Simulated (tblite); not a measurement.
# Run report: C$_{4}$H$_{4}$S$_{2}$, molecular dynamics (part 1 of 2)

C$_{4}$H$_{4}$S$_{2}$ (2-thiophenethiol), computed with GFN2-xTB Langevin dynamics, gas phase (tblite 0.8.0).

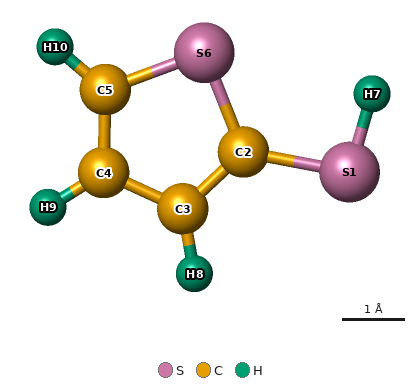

Figure 1. The structure as given in the input (ball-and-stick view, seen on its broad side; atoms are numbered from 1 in the order of the input).

### Input file
```
{"job": {"dt": 1.5, "steps": 8000, "equilibration": 400, "friction": 0.005, "h_mass": 4.0, "temperature": 600, "xc": "GFN2-xTB", "basis": "xTB", "kind": "md"}, "charge": 0, "multiplicity": 1}
S      2.697013     0.034644    -0.037815
C      0.941947     0.072751    -0.002179
C      0.108143    -0.967801    -0.277241
C     -1.253247    -0.608645    -0.159261
C     -1.432845     0.685826     0.199751
S      0.063882     1.512792     0.407447
H      2.863735     1.309258     0.307780
H      0.456972    -1.946133    -0.551764
H     -2.062403    -1.293827    -0.336742
H     -2.347668     1.219752     0.359912
```

The first line tells a small driver script what to run in tblite; the rest is the geometry in Å.

Hardware: 1 CPU thread, shared host.

Launched with:
```bash
OMP_NUM_THREADS=1 python <driver script> task.json out
```

### Output
```
t/fs     T/K   E - E0/eV
     0.0    777.5    -0.0000
   525.0    530.8     0.8542
  1050.0    606.1     0.5529
  1575.0    454.5     0.7215
  2100.0    582.2     0.4683
  2625.0    700.9     0.6469
  3150.0    713.0     0.4398
  3675.0    246.7     0.5337
  4200.0    305.5     0.6411
  4725.0    537.6     0.7766
  5250.0    410.6     0.9709
  5775.0    822.4     0.4529
  6300.0    694.4     0.7042
  6825.0    412.3     0.6952
  7350.0    585.4     0.6902
  7875.0    910.7     0.2741
  8400.0    321.4     0.7340
  8925.0    551.4     0.7313
  9450.0    684.1     0.4875
  9975.0    595.3     0.6146
 10500.0    694.6     1.1075
 11025.0    643.5     0.8535
 11550.0    456.2     0.6269
 12075.0    611.5     0.9831
 12600.0    657.2     0.7140
```

### Trajectory as extended XYZ (Å, eV, eV/Å), 25 frames, from step=0 to step=8400
```
10
Properties=species:S:1:pos:R:3:forces:R:3 step=0 time_fs=0.0 energy=-464.32946 temperature=777.5
S     2.6970    0.0346   -0.0378    0.0030  -0.0010   0.0000
C     0.9419    0.0728   -0.0022    0.0010   0.0010   0.0000
C     0.1081   -0.9678   -0.2772    0.0000   0.0010   0.0000
C    -1.2532   -0.6086   -0.1593    0.0000   0.0010   0.0000
C    -1.4328    0.6858    0.1998   -0.0020  -0.0020   0.0020
S     0.0639    1.5128    0.4074   -0.0010   0.0000  -0.0020
H     2.8637    1.3093    0.3078    0.0010   0.0010   0.0000
H     0.4570   -1.9461   -0.5518    0.0000   0.0000   0.0000
H    -2.0624   -1.2938   -0.3367   -0.0010   0.0010   0.0000
H    -2.3477    1.2198    0.3599   -0.0020   0.0000  -0.0010
10
Properties=species:S:1:pos:R:3:forces:R:3 step=350 time_fs=525.0 energy=-463.47526 temperature=530.8
S     1.2547   -0.4367    0.9809    1.3740  -2.5920   0.6980
C     0.1850   -0.0179   -0.2572   -0.7930  -1.7570  -3.1890
C    -0.3135   -0.7046   -1.3965   -1.0750   1.6300   0.6700
C    -1.3888    0.0751   -2.0456    2.6850   0.2870   2.5140
C    -1.3954    1.2882   -1.4311   -2.3230   1.2780  -0.3590
S    -0.3251    1.5846   -0.1395   -0.9450   0.6000  -0.3650
H     1.4299    0.7713    1.3429    0.3100   1.3370   0.6310
H    -0.0879   -1.6820   -1.7716    0.2890  -0.1160   0.4840
H    -2.0444   -0.1502   -2.8399   -0.1190  -0.4950  -0.3990
H    -2.2294    2.0042   -1.4283    0.5970  -0.1720  -0.6850
10
Properties=species:S:1:pos:R:3:forces:R:3 step=700 time_fs=1050.0 energy=-463.77654 temperature=606.1
S    -1.7231   -1.6935    0.7257   -0.1020  -0.9550   0.1740
C    -1.8624   -0.1276    0.0168    1.6650   0.5630  -0.2670
C    -0.7249    0.6635   -0.2100   -3.5670   0.2400   0.2440
C    -1.2409    1.9597   -0.5161    2.9350   0.6900  -0.5150
C    -2.5828    2.0266   -0.6835    0.8750   1.6700   0.0140
S    -3.4121    0.6026   -0.3096    0.6020  -0.4390   0.0940
H    -2.7621   -1.4748    1.5106   -0.2150  -0.2930   0.2360
H     0.2689    0.3283   -0.0748    0.3470   0.0040   0.0980
H    -0.4463    2.8085   -0.6221   -1.9410  -1.3040  -0.0410
H    -3.0233    2.9769   -0.9116   -0.6000  -0.1760  -0.0380
10
Properties=species:S:1:pos:R:3:forces:R:3 step=1050 time_fs=1575.0 energy=-463.60796 temperature=454.5
S    -1.8093   -1.9580   -0.1760   -1.4880  -1.2970  -0.3890
C    -2.4983   -0.3626   -0.3724   -0.0360  -0.6230  -0.4020
C    -2.0584    0.6765    0.3505    3.0840   1.0970   2.4840
C    -2.6164    1.9275   -0.0048   -0.1980   0.1980   0.3590
C    -3.6213    1.7589   -0.9025    0.3230   0.5220  -1.1860
S    -3.6171    0.1509   -1.6158   -0.3640   0.5110   0.9200
H    -3.0022   -2.8055   -0.3816    1.4630   1.2430   0.2040
H    -1.1386    0.6123    1.1711   -2.5420  -0.0520  -2.0590
H    -2.3117    2.8987    0.4255   -0.4300  -0.8970  -0.2110
H    -4.1773    2.5677   -1.3906    0.1880  -0.7030   0.2790
10
Properties=species:S:1:pos:R:3:forces:R:3 step=1400 time_fs=2100.0 energy=-463.86113 temperature=582.2
S    -2.7664   -2.0288   -0.3839   -0.1460  -0.1870  -0.3720
C    -3.4247   -0.4037   -0.5955   -0.9210   0.6930  -0.1720
C    -3.1284    0.6669    0.2175   -0.0050  -0.1870   0.0520
C    -3.8470    1.8521   -0.1062    0.5680   0.6380  -0.6890
C    -4.6180    1.7048   -1.1964   -1.1840  -0.8110  -0.4970
S    -4.7383    0.0268   -1.7609    1.2490   0.8440   0.9720
H    -3.1217   -2.7206   -1.5291    0.0070   0.8660   0.5810
H    -2.4389    0.6143    1.0505   -0.0330  -0.0950  -0.2870
H    -3.7389    2.9245    0.1456    0.3980  -1.1730   0.7600
H    -5.2546    2.5051   -1.5545    0.0670  -0.5870  -0.3480
10
Properties=species:S:1:pos:R:3:forces:R:3 step=1750 time_fs=2625.0 energy=-463.68258 temperature=700.9
S    -3.2806   -2.3169   -1.3426    0.2800  -0.8630   0.0130
C    -3.8729   -0.7009   -1.2950    1.2180   0.4970   0.0310
C    -2.9849    0.3481   -1.2347    0.0630  -2.0850  -0.1740
C    -3.5395    1.5978   -1.1721   -0.8840  -0.0490   1.0370
C    -4.8839    1.4349   -0.9301    0.4770  -0.2110  -1.2210
S    -5.4900   -0.2222   -1.1884    0.0990   1.7690   0.4790
H    -4.3772   -2.8121   -1.8710   -0.3100  -0.3430  -0.1200
H    -1.9704    0.1275   -1.1177    1.3370  -0.1450  -0.3120
H    -2.8032    2.3934   -1.1345   -1.0710   0.4140   0.0910
H    -5.5772    2.2030   -0.9757   -1.2100   1.0160   0.1750
10
Properties=species:S:1:pos:R:3:forces:R:3 step=2100 time_fs=3150.0 energy=-463.88968 temperature=713.0
S    -4.1909   -1.5696   -1.8206    0.3880  -1.0930  -0.8110
C    -4.7402   -0.2117   -0.9342   -0.2170  -0.6980   0.2090
C    -4.2811    0.0292    0.3083    0.7600  -0.6700   0.0310
C    -4.7050    1.2677    0.7715    2.6490  -0.3190   2.4810
C    -5.5013    1.9081   -0.0432   -2.3150   1.8360  -1.0140
S    -5.8373    0.9640   -1.4630   -0.7410   1.1480  -0.4350
H    -5.3317   -1.9618   -2.3835   -0.1250   0.0980  -0.0560
H    -3.6345   -0.6582    0.8162    0.1710   0.0530   0.1070
H    -4.1162    1.6627    1.5993   -0.9200   0.2020   0.1450
H    -6.0396    2.8305    0.2122    0.3490  -0.5590  -0.6560
10
Properties=species:S:1:pos:R:3:forces:R:3 step=2450 time_fs=3675.0 energy=-463.79580 temperature=246.7
S    -4.7403   -2.2204    0.2190    1.4560  -1.7980   2.3350
C    -4.4865   -0.5780    0.5742   -0.3440   1.9050  -1.2660
C    -4.1748    0.0342    1.7223    0.0760   0.4090   0.8380
C    -4.2318    1.4482    1.6831    1.7990   0.5920   1.8050
C    -4.4525    1.8841    0.4500   -0.4230   2.1970  -1.2790
S    -4.7745    0.6956   -0.7178    0.0650  -1.4890   0.8470
H    -5.3536   -1.9713   -0.8134   -1.5600   0.4200  -2.7220
H    -3.8671   -0.4372    2.6182   -0.0400  -0.6460   0.4860
H    -3.8249    2.1139    2.5261   -1.0210  -1.1260  -1.3180
H    -4.4947    2.9182    0.0961   -0.0080  -0.4630   0.2740
10
Properties=species:S:1:pos:R:3:forces:R:3 step=2800 time_fs=4200.0 energy=-463.68838 temperature=305.5
S    -5.4325   -3.0496    1.7209   -0.5990  -2.4050  -0.6510
C    -5.0519   -1.4758    1.3434    0.2160   3.1100  -1.3290
C    -4.0738   -0.7114    1.9600   -1.0540  -3.5170  -0.0880
C    -3.9141    0.5038    1.3705    0.6450   2.6460  -0.6130
C    -4.7200    0.7977    0.3022   -0.8500  -1.1520   0.5710
S    -5.8912   -0.5416   -0.0088    2.0880   0.4940   1.6280
H    -5.3897   -3.4901    0.3985   -0.1570   0.1070   1.0000
H    -3.4902   -1.3321    2.6579   -0.0440   1.2190  -0.1120
H    -3.1710    1.2060    1.7690   -0.3640  -0.1790  -0.4420
H    -4.8326    1.7247   -0.2344    0.1200  -0.3240   0.0360
10
Properties=species:S:1:pos:R:3:forces:R:3 step=3150 time_fs=4725.0 energy=-463.55286 temperature=537.6
S    -5.1862   -2.7673    0.9253    1.2800  -1.5720   1.4070
C    -5.2612   -1.0761    1.0872   -2.6300   0.0370  -2.3750
C    -4.9012   -0.3174    2.1137    1.9830  -1.3730   1.3950
C    -5.1281    1.0405    1.8784   -1.6870  -1.7910  -2.0650
C    -5.8954    1.2683    0.7740    0.0550  -1.1280   0.3840
S    -6.3703   -0.2143   -0.1039    2.0320   0.9920   1.8430
H    -5.8981   -3.0231   -0.1084   -0.7720   0.2090  -1.0840
H    -4.3184   -0.8591    2.9321   -0.7450   1.3250  -0.9840
H    -4.9193    1.6890    2.6070    0.8570   2.6570   2.0700
H    -6.2762    2.2143    0.5287   -0.3720   0.6440  -0.5910
10
Properties=species:S:1:pos:R:3:forces:R:3 step=3500 time_fs=5250.0 energy=-463.35858 temperature=410.6
S    -5.7923   -2.2578    1.8281   -0.9710   0.7760   0.5300
C    -6.4802   -0.6064    2.0123   -1.8350   1.4510  -0.4700
C    -7.1525   -0.0129    3.0481   -1.3820   1.0360   0.8220
C    -7.9138    1.3352    2.8257    2.5640  -3.3570  -0.4780
C    -7.6856    1.6046    1.5105   -0.9850   0.5210   0.1500
S    -6.8786    0.4322    0.5329    0.7700  -0.6820   1.3890
H    -6.8653   -2.8780    2.4246    0.6420   0.2980  -0.2970
H    -7.3019   -0.5105    4.0310    0.4900   0.4650  -0.7740
H    -8.4095    1.8716    3.6614    0.5950  -0.5420  -1.1960
H    -8.0890    2.4150    0.9131    0.1120   0.0360   0.3240
10
Properties=species:S:1:pos:R:3:forces:R:3 step=3850 time_fs=5775.0 energy=-463.87657 temperature=822.4
S    -6.9507   -1.0066    4.2819   -0.4410   0.7080  -0.5560
C    -7.9488   -0.3898    2.9248    0.5920  -0.1270  -0.1510
C    -8.9563   -0.9821    2.2207    0.6560  -1.0930   1.5850
C    -9.4291   -0.2977    1.1093   -0.3300   1.0430   0.2210
C    -8.7396    0.8830    0.8946   -0.1950  -0.6890   1.0740
S    -7.4908    1.0691    2.1431   -0.4320   0.4090  -0.8870
H    -7.3796   -2.2366    4.1509   -0.1710  -0.5020   0.0170
H    -9.3589   -1.9170    2.5810   -0.1380  -0.0390  -0.1910
H   -10.3810   -0.7397    0.8150    0.4860   0.8190  -1.0480
H    -8.9005    1.7517    0.2748   -0.0260  -0.5290  -0.0640
10
Properties=species:S:1:pos:R:3:forces:R:3 step=4200 time_fs=6300.0 energy=-463.62522 temperature=694.4
S    -8.3796    0.3563    5.0987   -1.0500   0.6170  -2.0280
C    -9.2080   -0.4004    3.6443    0.8790   0.3310   0.3930
C    -9.1683   -1.7185    3.4169   -0.6520  -0.8890  -2.1320
C    -9.7241   -2.0251    2.0579    1.4930  -4.3200   2.6950
C    -9.9895   -1.0258    1.2705   -1.0620   2.2800  -0.9260
S    -9.7721    0.4094    2.2129   -0.1320   1.9700  -0.0160
H    -8.4329    1.5375    4.3998    0.2260  -0.4550   0.8030
H    -8.6498   -2.3683    4.1006   -0.4800  -0.4080  -0.2380
H    -9.8150   -3.0929    1.7270    0.1590   1.0510   0.4350
H   -10.4674   -0.9383    0.2761    0.6180  -0.1760   1.0120
10
Properties=species:S:1:pos:R:3:forces:R:3 step=4550 time_fs=6825.0 energy=-463.63422 temperature=412.3
S   -10.7273    1.3153    4.5725   -1.3330  -1.8120   0.0650
C   -10.7797   -0.1746    3.5053    0.5830   1.0130  -1.1610
C   -10.9599   -1.5084    3.5933    0.1620  -1.4210   0.9200
C   -10.6402   -2.2736    2.3805   -0.3650   4.8980   2.1270
C   -10.2392   -1.3967    1.4357    0.2350  -2.2940  -2.1700
S   -10.2981    0.2165    1.8141   -0.1220   1.1400   0.9430
H    -9.6164    1.6951    4.0584    1.0200   0.4570  -0.4490
H   -11.1944   -2.0012    4.5637    0.0700   0.4330  -0.9730
H   -10.5828   -3.2606    2.2627   -0.1210  -3.3100  -0.0630
H    -9.9562   -1.7954    0.4350   -0.1300   0.8960   0.7610
```

Time and hardware: the tblite run behind this (10 atoms in its input) took 44 s of wall time on one thread of Arm Neoverse V1, with a peak memory of 0.42 GiB. The machine was shared with other jobs.
